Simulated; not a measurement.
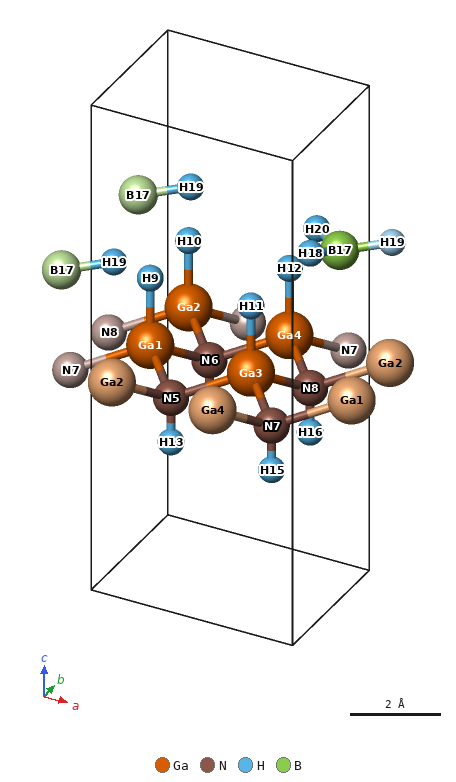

*The input geometry (ball-and-stick view of the cell of the calculation, with the vacuum cut short, seen slightly off an axis; neighbours outside the cell are drawn fainter; atoms are numbered from 1 in the order of the input). An atom can appear more than once, as a periodic image.*

Run report: Ga4BH11N4, geometry relaxation (part 1 of 4)

- system: Ga4BH11N4 (slab, 20 atoms in the cell)
- method: DFT PBE+D3(BJ), scalar-relativistic, plane waves, PAW, no spin polarisation

It belongs to a series of runs on one base structure; here: BH3 at a bridge H-H site, atoms relaxed. Figures and captions count atoms from 1; the log counts them from 0 in places.

### Input file
```yaml
crystal:
  lattice:
    - [6.4128037693, 0.0, 0.0]
    - [-3.2064018846, 5.5536509737, 0.0]
    - [0.0, 0.0, 24.2391714838]
  atoms:
    - { symbol: Ga, position: [0.1666666667, 0.3333333333, 0.4845501292] }
    - { symbol: Ga, position: [0.1666666667, 0.8333333333, 0.4845501292] }
    - { symbol: Ga, position: [0.6666666667, 0.3333333333, 0.4845501292] }
    - { symbol: Ga, position: [0.6666666667, 0.8333333333, 0.4845501292] }
    - { symbol: "N", position: [0.3333333333, 0.1666666667, 0.4547937192] }
    - { symbol: "N", position: [0.3333333333, 0.6666666667, 0.4547937192] }
    - { symbol: "N", position: [0.8333333333, 0.1666666667, 0.4547937192] }
    - { symbol: "N", position: [0.8333333333, 0.6666666667, 0.4547937192] }
    - { symbol: H, position: [0.1666666667, 0.3333333333, 0.5483904498] }
    - { symbol: H, position: [0.1666666667, 0.8333333333, 0.5483904498] }
    - { symbol: H, position: [0.6666666667, 0.3333333333, 0.5483904498] }
    - { symbol: H, position: [0.6666666667, 0.8333333333, 0.5483904498] }
    - { symbol: H, position: [0.3333333333, 0.1666666667, 0.4125553551] }
    - { symbol: H, position: [0.3333333333, 0.6666666667, 0.4125553551] }
    - { symbol: H, position: [0.8333333333, 0.1666666667, 0.4125553551] }
    - { symbol: H, position: [0.8333333333, 0.6666666667, 0.4125553551] }
    - { symbol: B, position: [0.9166666667, 0.8333333333, 0.5789195461] }
    - { symbol: H, position: [0.8495077387, 0.6265090783, 0.5874446449] }
    - { symbol: H, position: [0.1234909217, 0.9729986604, 0.5874446449] }
    - { symbol: H, position: [0.7770013396, 0.9004922613, 0.5874446449] }
basis:
  ecutwfc: 600.0
  fft_grid_basis: typed
kpoints:
  mp_grid: { grid: [6, 6, 1] }
hamiltonian:
  xc: pbe
  dispersion: d3bj
  pseudopotentials: { kind: paw }
scf:
  occupations: { method: gaussian, width: 0.05 }
output:
  forces: true
  eigenvalues: true
efield:
  axis: 3
  dipole_correction: true
  ramp_width: 0.04
relax:
  adjacent_minimum: "off"
  f_tol: 0.04
  max_steps: 40
```

Hardware: 4 threads of Intel Xeon (Granite Rapids), 160 GiB of memory available, shared host.

Launch command:
```bash
dft run input.yaml --threads 4 --pin off --max-ram 8847MiB --backend cpu --events-out ev --progress --plain --runs-dir out
```

### The program's output
```
Engine: dft, x86_64-unknown-linux-gnu
Pseudopotentials: kind: paw
Pseudopotential: Ga, paw, valence charge 13, recommended cutoff 420 eV (normal), Ga.paw
Pseudopotential: N, paw, valence charge 5, recommended cutoff 420 eV (normal), N.paw
Pseudopotential: H, paw, valence charge 1, recommended cutoff 420 eV (normal), H.paw
Pseudopotential: B, paw, valence charge 3, recommended cutoff 420 eV (normal), B.paw
Functional definition: PBE
  parameter kappa = 0.804
  parameter beta = 0.06672455060314922
  exchange = pbe_x(kappa = kappa, mu = beta*pi^2/3)
  correlation = pbe_c(beta = beta)
Crystal: 20 atoms, lattice volume = 863.265 Å³
Basis set: ecut = 600 eV, 28735 PW (Γ), exchange–correlation on 108×108×400 points (8 copies of the dense FFT grid, shifted against one another)
Bands: 63, of which v1, the nominal top of the filled ones, is band 43 counted from 1 (42 counted from 0)
Symmetry: 1 space group operations
Space group: P1 (ITA 1), of the structure as read, at distance tolerance 9.5e-5 Å
k-points: 20 of 36 (time reversal used)
Non-local potential: Ga, projectors of the file, l = 0: 2, l = 1: 2, l = 2: 3, l = 3: 1
Non-local potential: N, projectors of the file, l = 0: 2, l = 1: 2, l = 2: 1
Non-local potential: H, projectors of the file, l = 0: 2, l = 1: 1
Non-local potential: B, projectors of the file, l = 0: 2, l = 1: 2, l = 2: 1
PAW form: soft (Blöchl's): semilocal exchange-correlation on the pseudo side does not see the compensation charge
PAW one-centre angular grid: Ga, 590 points (default); XC on 64 Gauss nodes
PAW one-centre angular grid: N, 110 points (default); XC on 64 Gauss nodes
PAW one-centre angular grid: H, 110 points (default); XC on 64 Gauss nodes
PAW one-centre angular grid: B, 110 points (default); XC on 64 Gauss nodes
Initial density: superposition of atomic densities (neutral atoms: chi_scale 0, normalization atom), corrected by the library's trained network
Initial wavefunctions: pseudopotential atomic-orbital guess
Functional: x = pbe(κ = 0.804, μ = 0.2195149727645171), c = pbe(β = 0.06672455060314922)
SCF iter   1: F=—  HF=-16999.931561 eV  |F-HF|=—  |Δ(HF+E_count)|=         —  Δρ=4.99e-3  dr2=2.74e-1  ethr=1.77e-3  p=-0.473 e·Å  D=-9.91e-2 V/Å  ΔV_dip=2.40 eV  dr2_dipole=7.95e-4  V_vac-E_F(+/−)=4.80/2.40 eV  ⟨swp⟩=7.3  Hψ=6386  notcnv=0  defer=100
efield: sawtooth ramp at fractional position 0.9800 (placed from the atoms, in the widest stretch of the axis that holds none; the zero of the levels goes with the place), width 0.0400; the density the first Hamiltonian is built on has a dipole p = -0.473 e·Å; the dipole correction subtracts the counter field D = -9.91e-2 V/Å, which shifts the + side's vacuum level by +2.40 eV against the − side's; the planar-averaged density in the ramp window peaks in size at 1.5e-6 e/Å³
preconditioner: auto → Resta (q_TF=auto, 1.858 Å⁻¹)  ε∞=1.6  [insulator: Δε(μ)=1.481 eV  Ē_g=15.258 eV  σ=0.050 eV  W_gap=1.00  n_scr=80 (ndim 8)  ℏωp=11.7 eV  f_vac=0.747  D(μ)=0.00/eV (n_scr^D=0)  ε∞_Penn≈1.6  vacuum switching on, ρ_ref=1.7e-2 e/Å³]
SCF iter   2: F=—  HF=-16999.884039 eV  |F-HF|=—  |Δ(HF+E_count)|=   4.75e-2  Δρ=2.52e-3  dr2=5.08e-2  ethr=3.18e-4  p=-0.523 e·Å  D=-1.10e-1 V/Å  ΔV_dip=2.66 eV  dr2_dipole=1.87e-3  V_vac-E_F(+/−)=4.82/2.17 eV  ⟨swp⟩=3.0  Hψ=1866  notcnv=0  defer=296
SCF iter   3: F=—  HF=-16999.889572 eV  |F-HF|=—  |Δ(HF+E_count)|=   5.53e-3  Δρ=1.43e-3  dr2=2.74e-2  ethr=5.91e-5  p=-0.613 e·Å  D=-1.28e-1 V/Å  ΔV_dip=3.11 eV  dr2_dipole=8.92e-4  V_vac-E_F(+/−)=4.99/1.87 eV  ⟨swp⟩=2.1  Hψ=1919  notcnv=0  defer=296
SCF iter   4: F=—  HF=-16999.884826 eV  |F-HF|=—  |Δ(HF+E_count)|=   4.75e-3  Δρ=2.95e-4  dr2=7.96e-4  ethr=3.19e-5  p=-0.599 e·Å  D=-1.26e-1 V/Å  ΔV_dip=3.04 eV  dr2_dipole=6.58e-5  V_vac-E_F(+/−)=4.92/1.88 eV  ⟨swp⟩=2.0  Hψ=1887  notcnv=0  defer=296
SCF iter   5: F=—  HF=-16999.885022 eV  |F-HF|=—  |Δ(HF+E_count)|=   1.95e-4  Δρ=9.63e-5  dr2=6.52e-5  ethr=9.26e-7  p=-0.609 e·Å  D=-1.28e-1 V/Å  ΔV_dip=3.10 eV  dr2_dipole=2.60e-8  V_vac-E_F(+/−)=4.94/1.85 eV  ⟨swp⟩=2.0  Hψ=1961  notcnv=0  defer=296
SCF iter   6: F=-16999.885051 eV  HF=-16999.885054 eV  |F-HF|=2.59e-6  |Δ(HF+E_count)|=   3.23e-5  Δρ=3.59e-5  dr2=9.02e-6  ethr=4.65e-8  p=-0.610 e·Å  D=-1.28e-1 V/Å  ΔV_dip=3.10 eV  dr2_dipole=1.04e-10  V_vac-E_F(+/−)=4.95/1.85 eV  ⟨swp⟩=21.1  Hψ=9233  notcnv=0
SCF 1 converged in 6 iterations: F = -16999.885051 eV  dr2 = 9.02e-6
  greatest PAW one-centre occupation: 0.995 electrons in one spin orbital (limit 2), on the Ga atom at site 0 (counted from 0), in its partial waves of l = 2
relax step   1: F+E_penalty+E_count = -16999.88505131 eV  Δ(F+E_penalty+E_count) = +0.000e0 eV  max|allowed force component| = 3.301e0 eV/Å  Δτ_max = 0.0000 Å  (6 SCF iters, dr2 threshold 4.00e-5 eV, accepted)
Initial density: handed on by an earlier stage of this run
Initial wavefunctions: those handed on with the density
iter 1 solved again at ethr=4.58e-4 eV; its pass at ethr=3.10e-3 eV (dr2=3.94e-1 eV) is discarded
SCF iter   1: F=—  HF=-17001.152438 eV  |F-HF|=—  |Δ(HF+E_count)|=         —  Δρ=8.81e-3  dr2=4.05e-1  ethr=4.58e-4  p=-0.610 e·Å  D=-1.28e-1 V/Å  ΔV_dip=3.10 eV  dr2_dipole=4.78e-3  V_vac-E_F(+/−)=5.34/2.24 eV  ⟨swp⟩=1.6  Hψ=4652  notcnv=0  defer=263
efield: sawtooth ramp at fractional position 0.9800 (handed on by an earlier solve), width 0.0400; the density the first Hamiltonian is built on has a dipole p = -0.610 e·Å; the dipole correction subtracts the counter field D = -1.28e-1 V/Å, which shifts the + side's vacuum level by +3.10 eV against the − side's; the planar-averaged density in the ramp window peaks in size at 6.3e-7 e/Å³
preconditioner: auto → Resta (q_TF=auto, 1.858 Å⁻¹)  ε∞=1.6  [insulator: Δε(μ)=2.006 eV  Ē_g=15.064 eV  σ=0.050 eV  W_gap=1.00  n_scr=80 (ndim 8)  ℏωp=11.7 eV  f_vac=0.747  D(μ)=0.00/eV (n_scr^D=0)  ε∞_Penn≈1.6  vacuum switching on, ρ_ref=1.6e-2 e/Å³]
SCF iter   2: F=—  HF=-17001.092663 eV  |F-HF|=—  |Δ(HF+E_count)|=   5.98e-2  Δρ=3.93e-3  dr2=6.24e-2  ethr=4.58e-4  p=-0.684 e·Å  D=-1.43e-1 V/Å  ΔV_dip=3.47 eV  dr2_dipole=3.56e-4  V_vac-E_F(+/−)=5.57/2.09 eV  ⟨swp⟩=3.0  Hψ=1457  notcnv=0  defer=263
SCF iter   3: F=—  HF=-17001.104168 eV  |F-HF|=—  |Δ(HF+E_count)|=   1.15e-2  Δρ=1.19e-3  dr2=1.38e-2  ethr=7.26e-5  p=-0.639 e·Å  D=-1.34e-1 V/Å  ΔV_dip=3.25 eV  dr2_dipole=9.86e-4  V_vac-E_F(+/−)=5.35/2.10 eV  ⟨swp⟩=3.0  Hψ=1940  notcnv=0  defer=294
SCF iter   4: F=—  HF=-17001.103507 eV  |F-HF|=—  |Δ(HF+E_count)|=   6.61e-4  Δρ=4.79e-4  dr2=2.15e-3  ethr=1.60e-5  p=-0.666 e·Å  D=-1.40e-1 V/Å  ΔV_dip=3.39 eV  dr2_dipole=1.39e-4  V_vac-E_F(+/−)=5.41/2.03 eV  ⟨swp⟩=2.0  Hψ=1899  notcnv=0  defer=294
SCF iter   5: F=—  HF=-17001.103458 eV  |F-HF|=—  |Δ(HF+E_count)|=   4.89e-5  Δρ=1.04e-4  dr2=8.79e-5  ethr=1.16e-7  p=-0.659 e·Å  D=-1.38e-1 V/Å  ΔV_dip=3.35 eV  dr2_dipole=4.58e-6  V_vac-E_F(+/−)=5.39/2.04 eV  ⟨swp⟩=17.4  Hψ=9049  notcnv=0
SCF iter   6: F=-17001.103489 eV  HF=-17001.103504 eV  |F-HF|=1.49e-5  |Δ(HF+E_count)|=   4.58e-5  Δρ=4.56e-5  dr2=2.03e-5  ethr=1.02e-7  p=-0.657 e·Å  D=-1.38e-1 V/Å  ΔV_dip=3.34 eV  dr2_dipole=4.83e-7  V_vac-E_F(+/−)=5.38/2.04 eV  ⟨swp⟩=10.4  Hψ=5894  notcnv=0
SCF 2 converged in 6 iterations: F = -17001.103489 eV  dr2 = 2.03e-5
relax step   2: F+E_penalty+E_count = -17001.10348868 eV  Δ(F+E_penalty+E_count) = -1.218e0 eV  max|allowed force component| = 1.752e0 eV/Å  Δτ_max = 0.1947 Å  (6 SCF iters, dr2 threshold 1.00e-4 eV, accepted)
[... from here on the SCF iterations and repeated set-up lines of each step are left out, up to the last step ...]
SCF 3 converged in 6 iterations: F = -17001.717421 eV  dr2 = 1.07e-5
relax step   3: F+E_penalty+E_count = -17001.71742063 eV  Δ(F+E_penalty+E_count) = -6.139e-1 eV  max|allowed force component| = 9.206e-1 eV/Å  Δτ_max = 0.1950 Å  (6 SCF iters, dr2 threshold 1.00e-4 eV, accepted)
SCF 4 converged in 6 iterations: F = -17002.088686 eV  dr2 = 1.50e-5
relax step   4: F+E_penalty+E_count = -17002.08868587 eV  Δ(F+E_penalty+E_count) = -3.713e-1 eV  max|allowed force component| = 6.398e-1 eV/Å  Δτ_max = 0.1949 Å  (6 SCF iters, dr2 threshold 1.00e-4 eV, accepted)
SCF 5 converged in 5 iterations: F = -17002.331006 eV  dr2 = 6.95e-5
relax step   5: F+E_penalty+E_count = -17002.33100626 eV  Δ(F+E_penalty+E_count) = -2.423e-1 eV  max|allowed force component| = 4.709e-1 eV/Å  Δτ_max = 0.2000 Å  (5 SCF iters, dr2 threshold 1.00e-4 eV, accepted)
SCF 6 converged in 5 iterations: F = -17002.523577 eV  dr2 = 4.28e-5
relax step   6: F+E_penalty+E_count = -17002.52357737 eV  Δ(F+E_penalty+E_count) = -1.926e-1 eV  max|allowed force component| = 3.159e-1 eV/Å  Δτ_max = 0.2000 Å  (5 SCF iters, dr2 threshold 1.00e-4 eV, accepted)
SCF 7 converged in 6 iterations: F = -17002.689189 eV  dr2 = 9.61e-6
relax step   7: F+E_penalty+E_count = -17002.68918856 eV  Δ(F+E_penalty+E_count) = -1.656e-1 eV  max|allowed force component| = 5.259e-1 eV/Å  Δτ_max = 0.2000 Å  (6 SCF iters, dr2 threshold 4.49e-5 eV, accepted)
SCF 8 converged in 6 iterations: F = -17002.805954 eV  dr2 = 1.04e-5
relax step   8: F+E_penalty+E_count = -17002.80595440 eV  Δ(F+E_penalty+E_count) = -1.168e-1 eV  max|allowed force component| = 4.702e-1 eV/Å  Δτ_max = 0.1949 Å  (6 SCF iters, dr2 threshold 1.00e-4 eV, accepted)
SCF 9 converged in 6 iterations: F = -17002.864825 eV  dr2 = 9.35e-6
relax step   9: F+E_penalty+E_count = -17002.86482518 eV  Δ(F+E_penalty+E_count) = -5.887e-2 eV  max|allowed force component| = 4.029e-1 eV/Å  Δτ_max = 0.2000 Å  (6 SCF iters, dr2 threshold 1.00e-4 eV, accepted)
SCF 10 converged in 5 iterations: F = -17002.913839 eV  dr2 = 9.10e-5
relax step  10: F+E_penalty+E_count = -17002.91383909 eV  Δ(F+E_penalty+E_count) = -4.901e-2 eV  max|allowed force component| = 2.803e-1 eV/Å  Δτ_max = 0.1949 Å  (5 SCF iters, dr2 threshold 1.00e-4 eV, accepted)
SCF 11 converged in 6 iterations: F = -17002.956054 eV  dr2 = 5.68e-6
relax step  11: F+E_penalty+E_count = -17002.95605401 eV  Δ(F+E_penalty+E_count) = -4.221e-2 eV  max|allowed force component| = 4.526e-1 eV/Å  Δτ_max = 0.1574 Å  (6 SCF iters, dr2 threshold 3.80e-5 eV, accepted)
SCF 12 converged in 5 iterations: F = -17003.026830 eV  dr2 = 3.34e-5
relax step  12: F+E_penalty+E_count = -17003.02683049 eV  Δ(F+E_penalty+E_count) = -7.078e-2 eV  max|allowed force component| = 4.584e-1 eV/Å  Δτ_max = 0.1937 Å  (5 SCF iters, dr2 threshold 9.92e-5 eV, accepted)
SCF 13 converged in 6 iterations: F = -17003.139745 eV  dr2 = 6.90e-6
relax step  13: F+E_penalty+E_count = -17003.13974461 eV  Δ(F+E_penalty+E_count) = -1.129e-1 eV  max|allowed force component| = 5.271e-1 eV/Å  Δτ_max = 0.1952 Å  (6 SCF iters, dr2 threshold 1.00e-4 eV, accepted)
SCF 14 converged in 6 iterations: F = -17003.239213 eV  dr2 = 1.03e-5
relax step  14: F+E_penalty+E_count = -17003.23921277 eV  Δ(F+E_penalty+E_count) = -9.947e-2 eV  max|allowed force component| = 6.260e-1 eV/Å  Δτ_max = 0.1953 Å  (6 SCF iters, dr2 threshold 1.00e-4 eV, accepted)
SCF 15 converged in 5 iterations: F = -17003.287211 eV  dr2 = 1.93e-5
relax step  15: F+E_penalty+E_count = -17003.28721059 eV  Δ(F+E_penalty+E_count) = -4.800e-2 eV  max|allowed force component| = 4.624e-1 eV/Å  Δτ_max = 0.2000 Å  (5 SCF iters, dr2 threshold 1.00e-4 eV, accepted)
SCF 16 converged in 5 iterations: F = -17003.285754 eV  dr2 = 2.08e-5
relax step  16: F+E_penalty+E_count = -17003.28575370 eV  Δ(F+E_penalty+E_count) = +1.457e-3 eV  max|allowed force component| = 6.646e-1 eV/Å  Δτ_max = 0.1943 Å  (5 SCF iters, dr2 threshold 1.00e-4 eV, rejected (line search))
SCF 17 converged in 8 iterations: F = -17003.318682 eV  dr2 = 4.00e-8
relax step  17: F+E_penalty+E_count = -17003.31868177 eV  Δ(F+E_penalty+E_count) = -3.147e-2 eV  max|allowed force component| = 1.588e-1 eV/Å  Δτ_max = 0.0933 Å  (8 SCF iters, accepted)
SCF 18 converged in 6 iterations: F = -17003.331695 eV  dr2 = 2.53e-7
relax step  18: F+E_penalty+E_count = -17003.33169463 eV  Δ(F+E_penalty+E_count) = -1.301e-2 eV  max|allowed force component| = 9.045e-2 eV/Å  Δτ_max = 0.1000 Å  (6 SCF iters, dr2 threshold 2.98e-6 eV, accepted)
SCF 19 converged in 9 iterations: F = -17003.347673 eV  dr2 = 1.23e-9
relax step  19: F+E_penalty+E_count = -17003.34767291 eV  Δ(F+E_penalty+E_count) = -1.598e-2 eV  max|allowed force component| = 2.116e-1 eV/Å  Δτ_max = 0.1463 Å  (9 SCF iters, accepted)
SCF 20 converged in 5 iterations: F = -17003.365758 eV  dr2 = 9.47e-6
relax step  20: F+E_penalty+E_count = -17003.36575828 eV  Δ(F+E_penalty+E_count) = -1.809e-2 eV  max|allowed force component| = 8.954e-2 eV/Å  Δτ_max = 0.2000 Å  (5 SCF iters, dr2 threshold 1.45e-5 eV, accepted)
SCF 21 converged in 9 iterations: F = -17003.368562 eV  dr2 = 1.97e-9
relax step  21: F+E_penalty+E_count = -17003.36856155 eV  Δ(F+E_penalty+E_count) = -2.803e-3 eV  max|allowed force component| = 1.786e-1 eV/Å  Δτ_max = 0.1497 Å  (9 SCF iters, accepted)
SCF 22 converged in 5 iterations: F = -17003.372224 eV  dr2 = 5.78e-7
relax step  22: F+E_penalty+E_count = -17003.37222402 eV  Δ(F+E_penalty+E_count) = -3.662e-3 eV  max|allowed force component| = 4.110e-2 eV/Å  Δτ_max = 0.0220 Å  (5 SCF iters, dr2 threshold 5.71e-6 eV, accepted)
SCF 23 converged in 7 iterations: F = -17003.374203 eV  dr2 = 3.07e-8
relax step  23: F+E_penalty+E_count = -17003.37420316 eV  Δ(F+E_penalty+E_count) = -1.979e-3 eV  max|allowed force component| = 1.125e-2 eV/Å  Δτ_max = 0.0696 Å  (7 SCF iters, accepted)
SCF 24 converged in 7 iterations: F = -17003.374691 eV  dr2 = 2.29e-8
relax step  24: F+E_penalty+E_count = -17003.37469064 eV  Δ(F+E_penalty+E_count) = -4.875e-4 eV  max|allowed force component| = 5.181e-2 eV/Å  Δτ_max = 0.0861 Å  (7 SCF iters, accepted)
```
